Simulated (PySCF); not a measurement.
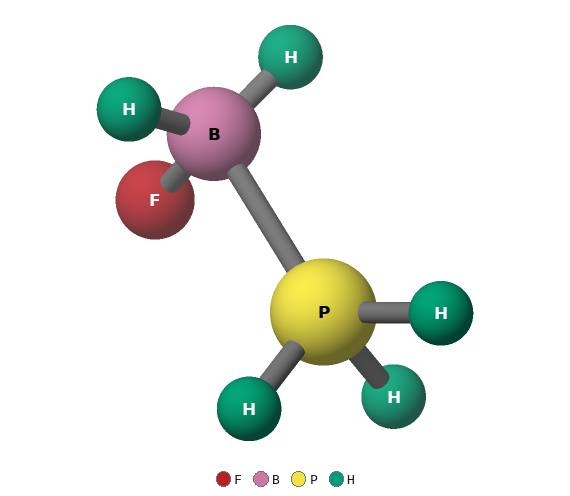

Geometry: a frame of a GFN2-xTB molecular-dynamics simulation, not a minimum. Properties computed with PBE0/pcSseg-1, gas phase (PySCF 2.14.0).

Estimate the HOMO energy (Kohn–Sham orbital).

−8.13 eV.

What is the LUMO energy (Kohn–Sham orbital)?

−0.12 eV.

Give the dipole moment at this level.

4.67 D.

The PBE0/pcSseg-1 NMR shielding run behind this (8 atoms in its input) took 2.8 s (wall time) on one thread of Intel Xeon Platinum 8488C, with a peak memory of 0.37 GiB. The host was shared, so the time is rough.
